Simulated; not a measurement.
# C₉H₁₀O₃Ru (Ru(dmbd)(CO)3) (triplet): what the fields show

Input

```
crystal:
  periodic: [false, false, false]
  atoms:
    - {symbol: Ru, position_ang: [-0.266676, 0.992772, -1.250444]}
    - {symbol: C, position_ang: [-1.444042, 0.731499, 0.612052]}
    - {symbol: C, position_ang: [-0.536937, -0.308165, 1.113499]}
    - {symbol: C, position_ang: [-1.102802, -1.633757, 1.522188]}
    - {symbol: C, position_ang: [0.845621, -0.085876, 0.916293]}
    - {symbol: C, position_ang: [1.864082, -1.183831, 1.076501]}
    - {symbol: C, position_ang: [1.266795, 1.204410, 0.412560]}
    - {symbol: H, position_ang: [-2.507569, 0.440410, 0.567214]}
    - {symbol: H, position_ang: [-1.903544, -1.498662, 2.279566]}
    - {symbol: H, position_ang: [-1.583559, -2.133536, 0.648841]}
    - {symbol: H, position_ang: [-0.347945, -2.329370, 1.933683]}
    - {symbol: H, position_ang: [2.109943, -1.328536, 2.151251]}
    - {symbol: H, position_ang: [2.807156, -0.924167, 0.559459]}
    - {symbol: H, position_ang: [1.509919, -2.158463, 0.687464]}
    - {symbol: H, position_ang: [2.335191, 1.325236, 0.174592]}
    - {symbol: H, position_ang: [-1.332934, 1.746807, 1.047881]}
    - {symbol: H, position_ang: [0.805398, 2.117003, 0.835153]}
    - {symbol: C, position_ang: [0.997151, 1.664438, -2.513650]}
    - {symbol: O, position_ang: [1.790899, 2.099799, -3.243003]}
    - {symbol: C, position_ang: [-1.779214, 1.664538, -2.157421]}
    - {symbol: O, position_ang: [-2.726524, 2.060714, -2.706337]}
    - {symbol: C, position_ang: [-0.336624, -0.762087, -1.992520]}
    - {symbol: O, position_ang: [-0.463786, -1.701179, -2.674814]}
basis:
  gaussian: {orbitals: def2-SVP, initial_orbitals: start.molden}
magnetization: {spin_polarized: true, initial_magnetization: 2}
hamiltonian: {xc: pbe0, dispersion: d4}
scf: {omitted_lower_state_checks: [starts]}
output: {orbitals: {seedname: orbitals}}
```

Command:

```sh
dft run in.yaml --threads 4 --pin off --events-out ev --progress --plain --max-ram 6963MiB
```

Geometry: PBE-D4/def2-SVP; core potentials replace the inner electrons of Ru.

All numbers below come from an electronic-structure code, UKS PBE0-D4/def2-SVP.

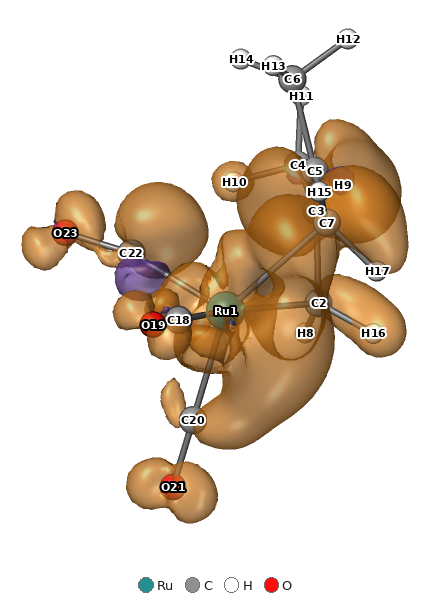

Figure 1. Isosurfaces of the spin density at +0.02 (orange) and −0.02 e/Å³ (purple), seen at an oblique angle.

**Which atoms carry the spin?**

The unpaired spin (2 electrons) lies mostly on Ru1 (about 0.7), C3 (about 0.3), C7 (about 0.2), C22 (about 0.1), C2 (about 0.1), C5 (about 0.1) and C20 (about 0.1), in electrons by Hirshfeld's partition.

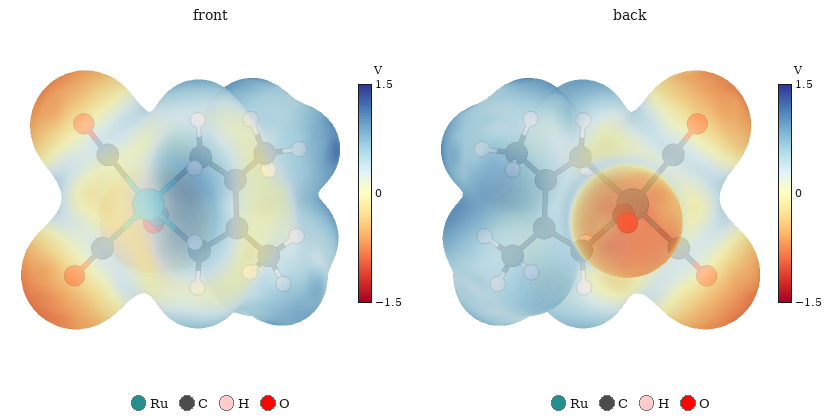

Figure 2. The molecular electrostatic potential painted on the density surface at 0.002 e/bohr³, seen from the front and from behind; red is negative and blue positive.

**Where is the surface potential most negative and most positive?**

The most negative region (about −0.9 V) lies over O21 and O23, the most positive (about +1.0 V) over H11, H12, H13 and H17.

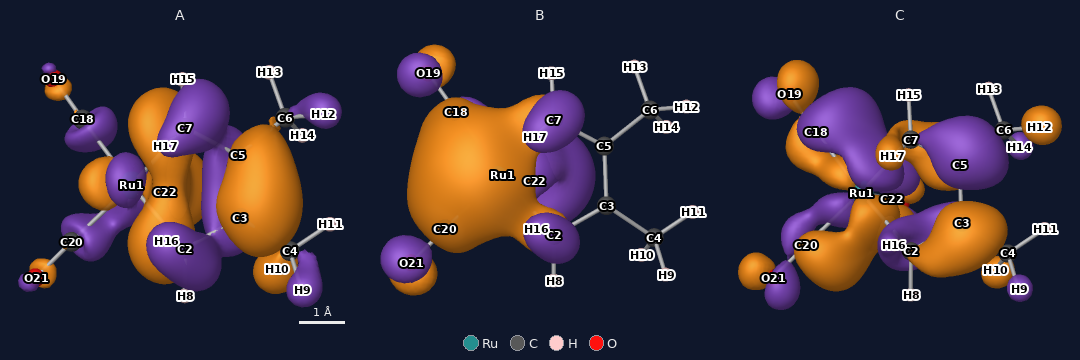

Figure 3. Three frontier orbitals at ±0.08 Å⁻³ᐟ² (orange and purple are the two phases), in no order.

**Which picture is the HOMO−1, the HOMO and the LUMO? All are α orbitals.**

B is the HOMO−1 (α) (−5.59 eV). By Hirshfeld shares it lies mainly on Ru1 (about 50 %), C22 (about 10 %) and C20 (about 10 %). A is the HOMO (α) (−5.00 eV). By Hirshfeld shares it lies mainly on C3 (about 20 %), Ru1 (about 15 %), C7 (about 15 %), C5 (about 10 %) and C2 (about 10 %). C is the LUMO (α) (−1.27 eV). Its weight (Hirshfeld) is mainly on Ru1 (about 20 %), C5 (about 15 %), C3 (about 10 %), C18 (about 10 %) and C20 (about 5 %).

**What is the gap between the highest occupied and lowest empty α orbitals?**

3.73 eV between the orbital energies.

Run time: the PBE0-D4/def2-SVP single point behind this (23 atoms in its input) needed 11 s (wall time) on 4 threads of Arm Neoverse V1. The host was shared with other jobs. The program was a development build.
